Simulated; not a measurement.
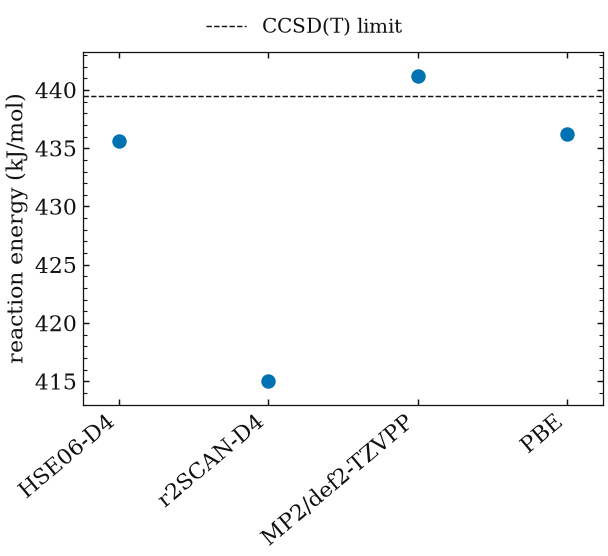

Electronic reaction energy of C₄H₁₁N (CCN(C)C) → C₃H₉N (CN(C)C) + CH₂ ([CH2]) [triplet] (SMILES in brackets) at several levels (functionals in def2-TZVPP unless a basis is named), isolated molecules at PBE0-D4 triple-zeta geometries, minima by their frequencies, no zero-point or thermal terms. The line is frozen-core CCSD(T) at the basis limit (MP2 extrapolated from triple and quadruple zeta, plus CCSD(T) less MP2 in a smaller set). No dispersion term is added to PBE. The distance of MP2/def2-TZVPP to the limit includes basis error. The limit lies 11.2 kJ/mol from CCSD(T)/def2-TZVPP, so the line itself is uncertain by a part of that.

**What range do the values span, the line included?**

From 415.1 kJ/mol (r2SCAN-D4) to 441.2 kJ/mol (MP2/def2-TZVPP).

**Give the values.**

```
         level  kJ/mol  less CCSD(T) limit
      HSE06-D4   435.6                −3.8
     r2SCAN-D4   415.1               −24.4
MP2/def2-TZVPP   441.2                 1.7
           PBE   436.2                −3.2
 CCSD(T) limit   439.4                 0.0
```

Known limits of this run: one conformer of each flexible molecule; other spin states of the triplet species weren't compared here.
